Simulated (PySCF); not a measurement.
# Si$_{3}$NH$_{7}$O$_{2}$: geometry relaxation

System: Si$_{3}$NH$_{7}$O$_{2}$, SMILES O[Si]ON([SiH3])[SiH3].
Method: PBE0-D3(BJ)/def2-SVP geometry optimisation, gas phase (PySCF 2.14.0).

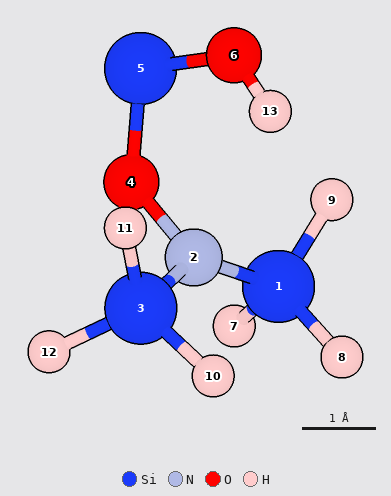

Fig. 1: The structure as given in the input (ball-and-stick view, seen at a tilt; atoms are numbered from 1 in the order of the input). Bond lengths as drawn: H–O 0.98 Å, H–Si 1.45 to 1.49 Å, N–O 1.47 Å, N–Si 1.73 to 1.74 Å and O–Si 1.61 to 1.62 Å.

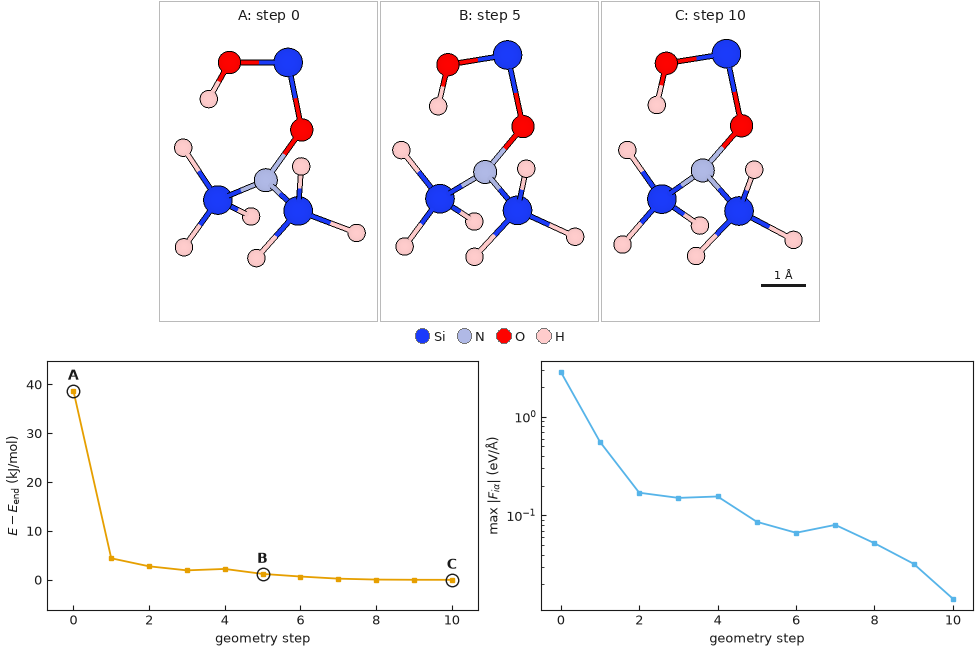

Fig. 2: Frames of the relaxation (ball-and-stick view, seen at a tilt) above the curves, on which the letters mark them (steps are counted from 0).

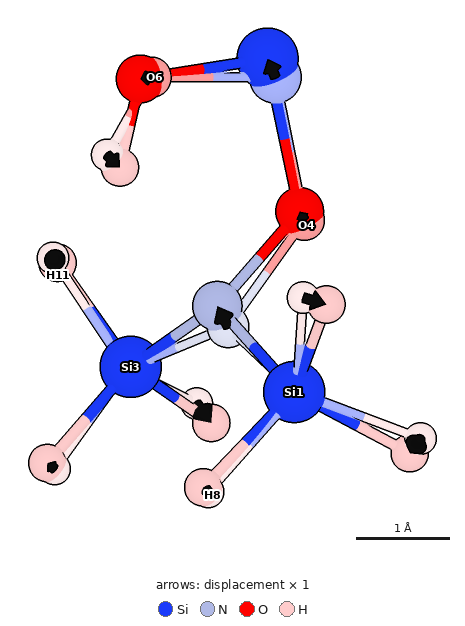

Fig. 3: Start (faint) and end (solid) with the displacements as black arrows, at true length (ball-and-stick view, seen at a tilt). The two geometries are laid on each other by the best rigid fit. The energy falls by 38.7 kJ/mol in 10 geometry steps. The largest force component goes from 2.8 to 0.014 eV/Å. The largest moves after the best rigid fit, 0.31 Å, are those of H7 and H12. Largest moves by element: H 0.31 Å, N 0.27 Å, Si 0.23 Å, O 0.13 Å. Among the contacts that change: O4–Si5 1.607 → 1.727 Å, Si1–N2 1.728 → 1.768 Å, Si1–H7 1.454 → 1.493 Å, Si3–H11 1.459 → 1.491 Å. Among the angles that change: Si1–N2–Si3 139.2° → 126.7°, Si5–O6–H13 121.0° → 110.1°, N2–O4–Si5 125.6° → 118.2°. (Atoms are counted from 1 in the order of the input.)

These pictures come from the run below.

**Input**
```
{"job": {"xc": "PBE0", "basis": "def2-SVP", "d3": "d3bj", "grid": 2, "kind": "geom", "shake": 0.01}, "charge": 0, "multiplicity": 1}
Si     0.307414     1.047583     1.433405
N     -0.225960    -0.087153     0.244582
Si    -1.623064    -0.395134    -0.753687
O      0.560021    -1.314079     0.422306
Si     1.843694    -1.737123    -0.446625
O      2.111583    -0.518090    -1.484533
H      0.063217     0.572672     2.785401
H     -0.468792     2.276159     1.103944
H      1.726660     1.273756     1.240442
H     -2.232605     0.913972    -0.890834
H     -1.094149    -0.916657    -2.009044
H     -2.469953    -1.390942    -0.120815
H      1.512143     0.257665    -1.517139
```

The first line tells a small driver script what to run in PySCF; the rest is the geometry in Å.

Launched with:
```bash
OMP_NUM_THREADS=1 python <driver script> task.json out
```

**The program's output**
```
step   0  E = -1076.86927183  max force = 0.055292
step   1  E = -1076.88233551  max force = 0.010800
step   2  E = -1076.88296161  max force = 0.003299
step   3  E = -1076.88327728  max force = 0.002923
step   4  E = -1076.88316667  max force = 0.003021
step   5  E = -1076.88355368  max force = 0.001671
step   6  E = -1076.88375802  max force = 0.001295
step   7  E = -1076.88392443  max force = 0.001557
step   8  E = -1076.88399646  max force = 0.001014
step   9  E = -1076.88401210  max force = 0.000628
step  10  E = -1076.88401588  max force = 0.000279
optimisation converged
```

**Trajectory as extended XYZ (Å, eV, eV/Å), 11 frames, from step=0 to step=10**
```
13
Properties=species:S:1:pos:R:3:forces:R:3 step=0 energy=-29303.10545
Si    0.3074    1.0476    1.4334   -0.6995   0.5107  -0.3269
N    -0.2260   -0.0872    0.2446    0.8708  -0.8994  -0.2809
Si   -1.6231   -0.3951   -0.7537    0.7101  -0.0219   0.4617
O     0.5600   -1.3141    0.4223   -2.8432   1.2229   1.4405
Si    1.8437   -1.7371   -0.4466    2.3374  -1.8714  -0.7746
O     2.1116   -0.5181   -1.4845   -0.3295   1.5190  -0.8427
H     0.0632    0.5727    2.7854   -0.1200  -0.1439   0.7499
H    -0.4688    2.2762    1.1039   -0.0233   0.1235   0.1529
H     1.7267    1.2738    1.2404    0.8446   0.1599  -0.0531
H    -2.2326    0.9140   -0.8908   -0.5086   0.6379  -0.1597
H    -1.0941   -0.9167   -2.0090    0.0420  -0.2210  -0.6883
H    -2.4699   -1.3909   -0.1208   -0.6492  -0.4709   0.2054
H     1.5121    0.2577   -1.5171    0.3685  -0.5454   0.1156
13
Properties=species:S:1:pos:R:3:forces:R:3 step=1 energy=-29303.46093
Si    0.3266    1.0743    1.3983   -0.0339   0.0316   0.0644
N    -0.1161   -0.1326    0.1999   -0.2284   0.3049  -0.1568
Si   -1.5642   -0.3849   -0.7702    0.0069   0.0080   0.0557
O     0.5340   -1.3617    0.4560    0.1255  -0.4531   0.1855
Si    1.9081   -1.8329   -0.4626   -0.0401   0.4418  -0.2289
O     2.0286   -0.5018   -1.4561    0.4914  -0.5554  -0.0888
H     0.0330    0.6536    2.7986   -0.0397  -0.0401   0.0066
H    -0.4413    2.3060    1.0604   -0.0062   0.0093  -0.0412
H     1.7935    1.3058    1.2745    0.0516   0.0314   0.0166
H    -2.1896    0.9557   -0.9352   -0.0039   0.0551  -0.0160
H    -1.1345   -0.9428   -2.0856   -0.0090  -0.0050  -0.0224
H    -2.5286   -1.3371   -0.1494   -0.0059  -0.0077   0.0580
H     1.3607    0.1812   -1.3212   -0.3083   0.1791   0.1674
13
Properties=species:S:1:pos:R:3:forces:R:3 step=2 energy=-29303.47797
Si    0.2903    1.0740    1.3925    0.0541  -0.0531   0.0871
N    -0.0969   -0.1401    0.1803    0.0921   0.1151  -0.1696
Si   -1.5810   -0.3606   -0.7395    0.0096  -0.1134   0.0025
O     0.5686   -1.3782    0.4282    0.0205  -0.0001  -0.0269
Si    1.9524   -1.8485   -0.4831   -0.0540   0.0475   0.0195
O     2.1335   -0.5539   -1.5030   -0.0388  -0.0297   0.0577
H    -0.0352    0.6285    2.7795   -0.0144   0.0014   0.0037
H    -0.5084    2.2812    1.0334    0.0135  -0.0100  -0.0200
H     1.7542    1.3571    1.3130   -0.0013   0.0143   0.0156
H    -2.1875    0.9955   -0.8701    0.0200  -0.0014  -0.0043
H    -1.2172   -0.9159   -2.0769   -0.0224   0.0005  -0.0066
H    -2.5324   -1.2999   -0.0763   -0.0155   0.0110   0.0134
H     1.4697    0.1436   -1.3705   -0.0631   0.0179   0.0279
13
Properties=species:S:1:pos:R:3:forces:R:3 step=3 energy=-29303.48656
Si    0.3006    1.0703    1.3978    0.0176  -0.0283   0.0856
N    -0.0799   -0.1376    0.1754    0.0926   0.0737  -0.1503
Si   -1.5623   -0.3642   -0.7462   -0.0606  -0.0805   0.0286
O     0.5795   -1.3784    0.4322   -0.0483   0.0278   0.0427
Si    1.9613   -1.8302   -0.4869    0.0065  -0.0123  -0.0041
O     2.0826   -0.5352   -1.5103   -0.0047   0.0383  -0.0343
H    -0.0542    0.6219    2.7773   -0.0069   0.0043  -0.0096
H    -0.4868    2.2801    1.0236    0.0120   0.0005  -0.0072
H     1.7667    1.3520    1.3466   -0.0200  -0.0131   0.0005
H    -2.1582    0.9955   -0.8904    0.0118  -0.0069  -0.0092
H    -1.2067   -0.9342   -2.0799   -0.0011   0.0006   0.0141
H    -2.5200   -1.2886   -0.0696   -0.0035   0.0154   0.0004
H     1.3875    0.1315   -1.3619    0.0047  -0.0195   0.0428
13
Properties=species:S:1:pos:R:3:forces:R:3 step=4 energy=-29303.48355
Si    0.3248    1.0525    1.3626   -0.1059  -0.0024   0.1108
N    -0.0739   -0.1439    0.1309    0.1046   0.0991   0.0151
Si   -1.5835   -0.3831   -0.7457   -0.0731  -0.0134   0.0127
O     0.5706   -1.3914    0.3987   -0.1553  -0.0025   0.0731
Si    1.9523   -1.8169   -0.5296    0.1084  -0.0960  -0.0366
O     2.0870   -0.4505   -1.4475    0.1344   0.1048  -0.0931
H    -0.0554    0.6043    2.7353    0.0048   0.0120  -0.0095
H    -0.4374    2.2748    0.9782    0.0113   0.0193   0.0104
H     1.7945    1.3129    1.3271   -0.0148  -0.0409  -0.0207
H    -2.1587    0.9821   -0.9171   -0.0061  -0.0060  -0.0059
H    -1.2781   -0.9971   -2.0716    0.0248  -0.0083   0.0317
H    -2.5370   -1.2669   -0.0105    0.0144   0.0169  -0.0010
H     1.4050    0.2059   -1.2035   -0.0473  -0.0827  -0.0871
13
Properties=species:S:1:pos:R:3:forces:R:3 step=5 energy=-29303.49408
Si    0.3123    1.0596    1.3845   -0.0583  -0.0195   0.0548
N    -0.0685   -0.1317    0.1417    0.0860   0.0843  -0.0680
Si   -1.5729   -0.3754   -0.7435   -0.0533  -0.0180   0.0375
O     0.5801   -1.3775    0.4078   -0.0626  -0.0006   0.0404
Si    1.9634   -1.8151   -0.5174    0.0612  -0.0830  -0.0026
O     2.0861   -0.4854   -1.4920    0.0253   0.0653  -0.0422
H    -0.0739    0.6019    2.7520   -0.0031   0.0065  -0.0049
H    -0.4510    2.2826    1.0042    0.0068   0.0118   0.0073
H     1.7810    1.3228    1.3578   -0.0020  -0.0269  -0.0082
H    -2.1564    0.9862   -0.9136   -0.0053  -0.0008  -0.0082
H    -1.2526   -0.9828   -2.0683    0.0178  -0.0114   0.0166
H    -2.5246   -1.2679   -0.0178    0.0028   0.0099   0.0005
H     1.3870    0.1653   -1.2880   -0.0153  -0.0175  -0.0230
13
Properties=species:S:1:pos:R:3:forces:R:3 step=6 energy=-29303.49964
Si    0.3040    1.0575    1.3964   -0.0093  -0.0194   0.0209
N    -0.0406   -0.1138    0.1218    0.0182   0.0427  -0.0609
Si   -1.5613   -0.3704   -0.7351   -0.0466  -0.0202   0.0321
O     0.6026   -1.3630    0.3967   -0.0476   0.0257   0.0415
Si    1.9864   -1.7994   -0.5325    0.0558  -0.0666  -0.0066
O     2.0719   -0.4842   -1.5308   -0.0015   0.0249  -0.0383
H    -0.1260    0.5777    2.7426   -0.0102   0.0076   0.0011
H    -0.4403    2.2914    1.0129    0.0004   0.0038   0.0102
H     1.7736    1.3099    1.4144    0.0072  -0.0175   0.0001
H    -2.1423    0.9893   -0.9280   -0.0066  -0.0010  -0.0051
H    -1.2573   -1.0069   -2.0491    0.0144  -0.0155   0.0063
H    -2.5048   -1.2424    0.0245   -0.0055   0.0054   0.0007
H     1.3443    0.1371   -1.3264    0.0313   0.0300  -0.0020
13
Properties=species:S:1:pos:R:3:forces:R:3 step=7 energy=-29303.50417
Si    0.2947    1.0533    1.4023    0.0268  -0.0241  -0.0115
N    -0.0232   -0.0907    0.0934   -0.0294   0.0414  -0.0401
Si   -1.5658   -0.3691   -0.7217    0.0010  -0.0144   0.0090
O     0.6143   -1.3431    0.3743    0.0318  -0.0089  -0.0016
Si    1.9990   -1.7902   -0.5554    0.0079  -0.0159  -0.0009
O     2.0912   -0.4805   -1.5633   -0.0801   0.0141   0.0416
H    -0.1761    0.5506    2.7261   -0.0120   0.0054   0.0034
H    -0.4259    2.3041    1.0279   -0.0037   0.0012   0.0062
H     1.7665    1.2844    1.4597    0.0056  -0.0050   0.0075
H    -2.1522    0.9840   -0.9438   -0.0055   0.0000  -0.0018
H    -1.2825   -1.0455   -2.0198    0.0020  -0.0112   0.0016
H    -2.4936   -1.2166    0.0834   -0.0070   0.0031   0.0043
H     1.3637    0.1422   -1.3557    0.0625   0.0144  -0.0176
13
Properties=species:S:1:pos:R:3:forces:R:3 step=8 energy=-29303.50613
Si    0.2935    1.0468    1.4024    0.0250  -0.0177  -0.0175
N    -0.0145   -0.0755    0.0708   -0.0431   0.0299   0.0013
Si   -1.5718   -0.3726   -0.7126    0.0218  -0.0066  -0.0023
O     0.6197   -1.3311    0.3548    0.0504  -0.0238  -0.0243
Si    2.0021   -1.7809   -0.5799   -0.0165   0.0297  -0.0057
O     2.1013   -0.4618   -1.5759   -0.0522  -0.0162   0.0514
H    -0.2099    0.5326    2.7100   -0.0077   0.0029   0.0024
H    -0.4036    2.3136    1.0365   -0.0025  -0.0006   0.0015
H     1.7673    1.2535    1.4880    0.0016   0.0009   0.0054
H    -2.1630    0.9735   -0.9638   -0.0019   0.0000   0.0003
H    -1.3043   -1.0868   -1.9935   -0.0034  -0.0038  -0.0002
H    -2.4882   -1.1955    0.1305   -0.0048   0.0021   0.0042
H     1.3815    0.1670   -1.3601    0.0333   0.0031  -0.0164
13
Properties=species:S:1:pos:R:3:forces:R:3 step=9 energy=-29303.50655
Si    0.2975    1.0434    1.4023    0.0005  -0.0111  -0.0112
N    -0.0176   -0.0733    0.0679   -0.0176   0.0119   0.0100
Si   -1.5758   -0.3768   -0.7114    0.0169   0.0012   0.0061
O     0.6188   -1.3298    0.3488    0.0323  -0.0147  -0.0234
Si    2.0002   -1.7746   -0.5889   -0.0165   0.0247  -0.0002
O     2.1011   -0.4485   -1.5743   -0.0161  -0.0129   0.0239
H    -0.2130    0.5310    2.7081   -0.0017   0.0017   0.0012
H    -0.3905    2.3162    1.0395   -0.0002   0.0001  -0.0002
H     1.7727    1.2388    1.4909   -0.0006  -0.0001   0.0006
H    -2.1685    0.9667   -0.9732   -0.0002   0.0002   0.0004
H    -1.3095   -1.1026   -1.9860   -0.0018   0.0002   0.0006
H    -2.4914   -1.1918    0.1404   -0.0025   0.0014   0.0011
H     1.3862    0.1841   -1.3567    0.0075  -0.0024  -0.0089
13
Properties=species:S:1:pos:R:3:forces:R:3 step=10 energy=-29303.50666
Si    0.2983    1.0406    1.4023   -0.0015  -0.0013  -0.0005
N    -0.0174   -0.0739    0.0670   -0.0018  -0.0050   0.0107
Si   -1.5766   -0.3779   -0.7088    0.0037  -0.0015   0.0007
O     0.6213   -1.3306    0.3447    0.0108   0.0013  -0.0143
Si    2.0024   -1.7703   -0.5945   -0.0108   0.0096   0.0039
O     2.0999   -0.4421   -1.5759    0.0030  -0.0033   0.0007
H    -0.2161    0.5297    2.7072    0.0007   0.0006   0.0004
H    -0.3865    2.3151    1.0391    0.0006  -0.0004  -0.0002
H     1.7738    1.2327    1.4934   -0.0005  -0.0003  -0.0002
H    -2.1682    0.9656   -0.9736    0.0004  -0.0001   0.0009
H    -1.3132   -1.1077   -1.9817   -0.0012   0.0007   0.0002
H    -2.4927   -1.1886    0.1466   -0.0010   0.0007   0.0000
H     1.3851    0.1902   -1.3585   -0.0024  -0.0010  -0.0023
```

**Summary**

- outcome: converged
- total energy: −1076.884016 hartree
- dipole moment: 2.03 D
- point group: Cs
- hardware: 1 CPU thread, shared host
- wall time: 1.7 min
- peak memory: 0.68 GiB

Hardware used: one thread of AMD EPYC 7R43. The machine was shared with other jobs.
